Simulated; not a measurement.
**Single-point calculation of GaN (part 1 of 2)**

The run: single-point calculation of GaN (P6₃/mmc, 4 atoms in the cell). Method and program: DFT, HSE06, plane waves, PAW, no spin polarisation (unnamed code).

The structure was built on a prototype by a generator. The geometry comes from this level: r2SCAN.

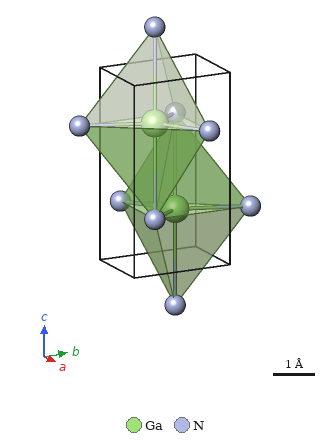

Figure 1. The structure (polyhedral view of the cell of the calculation, seen slightly off an axis; polyhedra are completed across the faces of the cell).

Input:
```yaml
crystal:
  lattice:
    - [3.3000346593, 0.0, 0.0]
    - [-1.6500173297, 2.8579138483, 0.0]
    - [0.0, 0.0, 4.7558752947]
  atoms:
    - { symbol: Ga, position: [0.3333333333, 0.6666666667, 0.25] }
    - { symbol: Ga, position: [0.6666666667, 0.3333333333, 0.75] }
    - { symbol: "N", position: [0.6666666667, 0.3333333333, 0.25] }
    - { symbol: "N", position: [0.3333333333, 0.6666666667, 0.75] }
kpoints:
  mp_grid: { grid: [6, 6, 4] }
  band_path:
    path:
      - [0.0, 0.0, 0.0]
      - [0.5, 0.0, 0.0]
      - [0.3333333333, 0.3333333333, 0.0]
      - [0.0, 0.0, 0.5]
      - [0.5, 0.0, 0.5]
      - [0.3333333333, 0.3333333333, 0.5]
    npoints: 1
hamiltonian:
  xc: hse06
scf:
  occupations: { method: fixed }
  n_extra_bands: 5
output:
  forces: true
  stress: true
  eigenvalues: true
  write_density: true
  write_potential: true
  elf: true
  volumetric_format: npy
```

Run on 4 threads of Intel Xeon @ 2.50GHz (Skylake/Cascade Lake), 189 GiB of memory available, shared host.

Command:
```bash
dft run input.yaml --threads 4 --pin off --max-ram 3686MiB --backend cpu --events-out ev --progress --plain --runs-dir out
```

What the program printed:
```
Warning: output.stress: scf.convergence.dr2_threshold = 1e-7 eV (the SCF's general default) is looser than the 4e-10 eV advised for a printed stress (1e-10 eV for each atom of the cell: 4). What an SCF threshold leaves in a stress goes as its square root, and in the free energy as the threshold itself, and one threshold admits the most on a small cell: of the crystals measured, under no hybrid functional and no lock of the moments, on runs that ended without the residual-converged pass, on stresses that held no estimate of that error, the worst erred by over 100 MPa in a component at 1e-7 eV an atom and by under 5 at 1e-10. Set scf.convergence.dr2_threshold to 4e-10 eV or tighter. The threshold is an SCF's pass mark: one that does not reach it within its budget of iterations ends unconverged, or closes short of it on a stop that the run arms, and scf.convergence.dr2_threshold's page says what that costs each kind of run
Warning: output.stress: scf.exx.energy_threshold = 1e-6 eV is looser than the 4e-8 eV advised for a stress under a hybrid functional (1e-8 eV for each atom of the cell: 4). Every SCF of the exchange loop can meet its threshold on dr2 while the loop round them stops early: no threshold on dr2 bounds what that leaves in the stress. Set scf.exx.energy_threshold to 4e-8 eV or tighter. The threshold is the loop's pass mark: a loop that does not reach it within its budget of cycles ends unconverged, and scf.exx.energy_threshold's page has the law
scf.n_extra_bands = 5 over 18 filled bands (N_el = 36.0): the run solves 23 bands
Engine: dft, x86_64-unknown-linux-gnu
Pseudopotentials: kind: paw
Pseudopotential: Ga, paw, valence charge 13, recommended cutoff 420 eV (normal), Ga.paw
Pseudopotential: N, paw, valence charge 5, recommended cutoff 420 eV (normal), N.paw
Functional definition: HSE06
  parameter a = 0.25
  parameter omega = 0.11/bohr
  exchange = pbe_x - a*pbe_x_sr(omega) + a*exact_x_sr(omega)
  correlation = pbe_c
davidson cushion auto → on  (no smearing: the cushion is to keep the highest requested band from converging to the state above it; pin scf.eigensolver.cushion to override)
Crystal: 4 atoms, lattice volume = 44.854 Å³
Basis set: ecut = 420 eV, 915 PW (Γ), exchange–correlation on 48×48×64 points (8 copies of the dense FFT grid, shifted against one another)
Bands: 23, of which v1, the nominal top of the filled ones, is band 18 counted from 1 (17 counted from 0)
Symmetry: 24 space group operations
Space group: P63/mmc (ITA 194), of the structure as read, at distance tolerance 3.6e-5 Å
k-points: 21 of 144
Non-local potential: Ga, projectors of the file, l = 0: 2, l = 1: 2, l = 2: 3, l = 3: 1
Non-local potential: N, projectors of the file, l = 0: 2, l = 1: 2, l = 2: 1
PAW form: soft (Blöchl's): semilocal exchange-correlation on the pseudo side does not see the compensation charge
PAW frozen core: Ga, regenerated for the run's functional, and the local potential with it (the file was generated under x = pbe(κ = 0.804, μ = 0.2195149727645171), c = pbe(β = 0.06672455060314922))
PAW frozen core: N, regenerated for the run's functional, and the local potential with it (the file was generated under x = pbe(κ = 0.804, μ = 0.2195149727645171), c = pbe(β = 0.06672455060314922))
PAW one-centre angular grid: Ga, 590 points (default); XC on 64 Gauss nodes
PAW one-centre angular grid: N, 110 points (default); XC on 64 Gauss nodes
Initial density: superposition of atomic densities (neutral atoms: chi_scale 0, normalization atom), corrected by the library's trained network
Initial wavefunctions: pseudopotential atomic-orbital guess
Functional: x = pbe(κ = 0.804, μ = 0.2195149727645171), c = pbe(β = 0.06672455060314922), warm-up for x = pbe(κ = 0.804, μ = 0.2195149727645171) + 0.25 (exact − pbe) at short range (hse, ω = 0.20786987370883472 Å⁻¹), c = pbe(β = 0.06672455060314922); HSE06 as pw.x's `hse` composes it (authors' and Libxc's form: `xc: wpbeh`)
SCF iter   1: F=—  HF=-8334.868602 eV  |F-HF|=—  |Δ(HF+E_count)|=         —  Δρ=3.47e-3  dr2=4.67e-3  ethr=1.77e-3  ⟨swp⟩=6.0  Hψ=2209  notcnv=0
preconditioner: auto → none  [insulator: Δε(μ)=1.471 eV  Ē_g=17.157 eV  n_scr=20 (ndim 8)  ℏωp=33.3 eV  f_vac=0.014]
SCF iter   2: F=—  HF=-8334.869251 eV  |F-HF|=—  |Δ(HF+E_count)|=   6.48e-4  Δρ=1.87e-3  dr2=1.09e-3  ethr=1.30e-5  ⟨swp⟩=4.3  Hψ=1469  notcnv=0  defer=1
iter 3 solved again at ethr=2.51e-7 eV; its pass at ethr=3.02e-6 eV (dr2=9.05e-5 eV) is discarded
SCF iter   3: F=-8334.869365 eV  HF=-8334.869165 eV  |F-HF|=2.00e-4  |Δ(HF+E_count)|=   8.59e-5  Δρ=6.28e-4  dr2=9.08e-5  ethr=2.51e-7  ⟨swp⟩=2.6  Hψ=2317  notcnv=0
SCF 1 stopped early in 3 iterations: F = -8334.869365 eV  dr2 = 9.08e-5
  greatest PAW one-centre occupation: 0.996 electrons in one spin orbital (limit 2), on the Ga atom at site 1 (counted from 0), in its partial waves of l = 2
Initial density: handed on by an earlier stage of this run
Initial wavefunctions: those handed on with the density
Functional: x = pbe(κ = 0.804, μ = 0.2195149727645171) + 0.25 (exact − pbe) at short range (hse, ω = 0.20786987370883472 Å⁻¹), c = pbe(β = 0.06672455060314922); HSE06 as pw.x's `hse` composes it (authors' and Libxc's form: `xc: wpbeh`)
Exchange kernel: α = 0.2500, screened, ω = 0.2079 Å⁻¹, Wigner–Seitz truncation, v(0) = 1044.3479 eV·Å³, q-mesh 6×6×4, nearest image of the exchange supercell L = 19.02 Å, pair-density grid 15×15×24, without the augmentation charges, whose exchange is taken in its separable form by FFT convolution over the k-point mesh (sized by the pseudopotential files, 20×20×32 at the most), smooth part of the exact exchange by density-matrix convolution
Frozen-core exchange: fock
SCF iter   1: F=—  HF=-8335.852477 eV  |F-HF|=—  |Δ(HF+E_count)|=         —  Δρ=1.81e-2  dr2=5.69e-2  ethr=2.52e-6  ⟨swp⟩=6.9  Hψ=2490  notcnv=0
preconditioner: auto → none  [insulator: Δε(μ)=2.574 eV  Ē_g=20.290 eV  n_scr=20 (ndim 8)  ℏωp=33.3 eV  f_vac=0.017]
SCF iter   2: F=—  HF=-8335.825174 eV  |F-HF|=—  |Δ(HF+E_count)|=   2.73e-2  Δρ=4.65e-3  dr2=6.27e-3  ethr=2.52e-6  ⟨swp⟩=4.0  Hψ=2020  notcnv=0
SCF iter   3: F=—  HF=-8335.842354 eV  |F-HF|=—  |Δ(HF+E_count)|=   1.72e-2  Δρ=4.46e-3  dr2=3.29e-3  ethr=2.52e-6  ⟨swp⟩=4.0  Hψ=1956  notcnv=0
SCF iter   4: F=—  HF=-8335.841809 eV  |F-HF|=—  |Δ(HF+E_count)|=   5.46e-4  Δρ=1.47e-3  dr2=3.40e-4  ethr=2.52e-6  ⟨swp⟩=3.0  Hψ=1299  notcnv=0
SCF iter   5: F=—  HF=-8335.842122 eV  |F-HF|=—  |Δ(HF+E_count)|=   3.13e-4  Δρ=4.86e-4  dr2=7.18e-5  ethr=8.81e-7  ⟨swp⟩=3.2  Hψ=1190  notcnv=0
SCF iter   6: F=-8335.842085 eV  HF=-8335.842101 eV  |F-HF|=1.63e-5  |Δ(HF+E_count)|=   2.05e-5  Δρ=1.58e-4  dr2=1.49e-5  ethr=1.92e-7  ⟨swp⟩=3.0  Hψ=1527  notcnv=0
SCF 2 stopped early in 6 iterations: F = -8335.842085 eV  dr2 = 1.49e-5
hybrid outer 1: dexx = +1.935e-2 eV, tail = 8.74e-5 eV
Exchange kernel: α = 0.2500, screened, ω = 0.2079 Å⁻¹, Wigner–Seitz truncation, v(0) = 1044.3479 eV·Å³, q-mesh 6×6×4, nearest image of the exchange supercell L = 19.02 Å, pair-density grid 15×15×24, without the augmentation charges, whose exchange is taken in its separable form by FFT convolution over the k-point mesh (sized by the pseudopotential files, 20×20×32 at the most), smooth part of the exact exchange by density-matrix convolution
Frozen-core exchange: fock
SCF iter   1: F=—  HF=-8335.841466 eV  |F-HF|=—  |Δ(HF+E_count)|=         —  Δρ=7.06e-5  dr2=2.25e-6  ethr=1.21e-6  ⟨swp⟩=3.0  Hψ=1146  notcnv=0
preconditioner: auto → none  [insulator: Δε(μ)=2.665 eV  Ē_g=20.131 eV  n_scr=20 (ndim 8)  ℏωp=33.3 eV  f_vac=0.025]
SCF iter   2: F=—  HF=-8335.841468 eV  |F-HF|=—  |Δ(HF+E_count)|=   2.37e-6  Δρ=2.50e-5  dr2=2.02e-7  ethr=5.91e-9  ⟨swp⟩=4.0  Hψ=1817  notcnv=0
SCF iter   3: F=—  HF=-8335.841468 eV  |F-HF|=—  |Δ(HF+E_count)|=   5.23e-8  Δρ=6.76e-6  dr2=2.74e-8  ethr=4.13e-10  ⟨swp⟩=3.0  Hψ=1468  notcnv=0
SCF iter   4: F=—  HF=-8335.841468 eV  |F-HF|=—  |Δ(HF+E_count)|=   1.90e-7  Δρ=1.11e-5  dr2=5.07e-8  ethr=1.87e-11  ⟨swp⟩=4.5  Hψ=1682  notcnv=0  defer=1
SCF iter   5: F=-8335.841468 eV  HF=-8335.841468 eV  |F-HF|=3.64e-12  |Δ(HF+E_count)|=   1.62e-8  Δρ=6.11e-7  dr2=2.13e-10  ethr=1.87e-11  ⟨swp⟩=4.0  Hψ=1527  notcnv=0
SCF 3 converged in 5 iterations: F = -8335.841468 eV  dr2 = 2.13e-10
  Residual-converged pass: ⟨swp⟩=2.8  Hψ=993  notcnv=0  max |occ|·‖R‖ = 2.4e-6 eV (tolerance 2.4e-6 eV)  dr2=2.15e-10  dr2_onsite=1.05e-10  max |Δocc| = 0.0e0
```

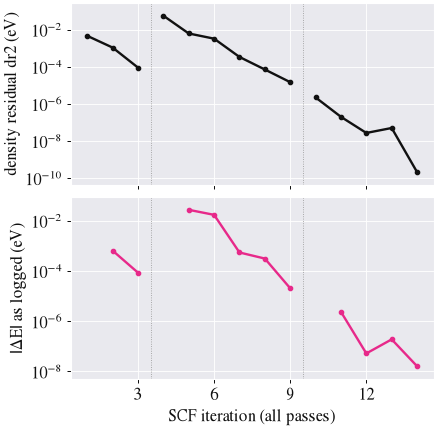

Figure 2. Convergence of the self-consistent field: density residual dr2 and size of the energy change against the SCF iteration. The run starts with a semilocal functional; after that each stretch between dotted lines is one SCF of the hybrid functional between two exact rebuilds of the exchange operator by the outer loop. Early passes are stopped at a loose threshold. The passes take 3, 6 and 5 iterations.

```
hybrid outer 2: dexx = +1.198e-6 eV, tail = 2.63e-8 eV, Δε = 4.80e-3 eV (about 1.04e-4 eV left of the loop's levels)
the search or the solves at the SCF's close seem to have found levels that the self-consistency loop had missed (the run counts 1). By its estimate they hold under 1e-12 electrons; where the run keeps them, the occupations were computed again with them
NSCF: frozen V_eff on 6 k-points
hybrid SCF converged: 2 outer / 11 inner (+3 warm-up), last move |dexx| = 1.20e-6 eV, tail = 2.63e-8 eV
Stability not checked: this state was not tested for a lower state beside it, because the functional holds exact exchange (a hybrid, or Hartree-Fock), whose exchange loop this test does not read (fock_operator; see scf.lower_state_search)
Free energy (F): -8335.841468 eV
Frozen-core exchange: fock
Harris-Foulkes:  -8335.841468 eV  (|F-HF|=3.64e-12)
Internal energy: -8335.841468 eV  (E = F + TS)
E sigma→0 (E₀):  -8335.841468 eV
Fermi energy:    9.810366 eV
--- Per-component energies (eV) ---
  E_band       = -84.352716
  E_kinetic    = 493.820270
  E_local      = -3867.417949  (includes V_loc(G=0)·N_el)
  E_nonlocal   = 950.928616
  E_hartree    = 1789.680796
  E_xc         = -206.910989
  E_vxc        = -214.046489  (∫ρ·V_xc dr)
  E_exx        = -124.000609  (= α·E_x^exact, valence–valence)
  E_paw        = -4173.051615  (= ΣΔE_a)
  E_vpaw       = -778.997997  (= ΣTr[D̂ρ^β])
  E_aug_tail   = 0.000082  (compensation charges beyond the density's cutoff)
  E_ewald      = -3199.070269
  E_core_change = 0.180199  (= ΣΔE_core)
  E_smearing   = -0.000000  (= −TS)
  E_closure    = -0.000000  (closes the sum)
  Σ components = -8335.841468   (vs F -8335.841468, Δ=3.64e-12)
--- Forces (eV/Å), atoms counted from 1 ---
  atom   1  Ga     0.00000000    -0.00000000     0.00000000
  atom   2  Ga    -0.00000000     0.00000000     0.00000000
  atom   3  N     -0.00000000     0.00000000     0.00000000
  atom   4  N      0.00000000    -0.00000000     0.00000000
  max |Σ_I F_I| component: 3.70e-17 eV/Å
--- Stress (GPa, compression-positive) ---
       -0.214198       0.000000       0.000000
        0.000000      -0.214198       0.000000
        0.000000       0.000000      -0.306140
  P = ⅓ Tr σ = -0.2448 GPa (-2.448 kbar)
--- Band table (eV; the first three rows and the last of 21) ---
  k-point 0: bands = ["-8.5250", "-8.0092", "-6.6871", "-6.6871", "-6.6774", "-6.6774", "-6.5236", "-6.5236", "-6.4428", "-6.3801", "-6.3801", "-3.8415", "2.6523", "7.5321", "7.5321", "8.8165", "8.8165", "9.8104", "12.4761", "13.2613", "19.5660", "19.5660", "21.2003"]
  k-point 1: bands = ["-8.3400", "-7.9935", "-6.7025", "-6.7025", "-6.6906", "-6.6906", "-6.4864", "-6.4864", "-6.3900", "-6.3900", "-6.3447", "-4.6237", "3.8288", "7.7220", "7.7220", "8.3672", "8.6345", "8.6345", "13.7698", "13.8451", "19.5677", "19.5677", "20.3354"]
  k-point 2: bands = ["-8.0547", "-8.0547", "-6.7087", "-6.7087", "-6.7087", "-6.7087", "-6.4269", "-6.4269", "-6.4269", "-6.4269", "-5.7919", "-5.7919", "6.1047", "6.1047", "8.1811", "8.1811", "8.1811", "8.1811", "14.7661", "14.7661", "19.2558", "19.2558", "19.9970"]
  k-point 20: bands = ["-7.5991", "-7.5991", "-6.7014", "-6.7014", "-6.5040", "-6.5040", "-6.4880", "-6.4880", "-6.4576", "-6.4576", "-4.1350", "-4.1350", "2.1956", "2.1956", "4.2533", "4.2533", "9.1597", "9.1597", "16.6974", "16.6974", "18.7305", "18.7305", "19.8071"]
```

Cost: the HSE06 single point behind this (4 atoms in its input) took 95 s on 4 threads of Intel Xeon at 2.5 GHz (Skylake/Cascade Lake). The machine was shared, and the unnamed code was a development build.
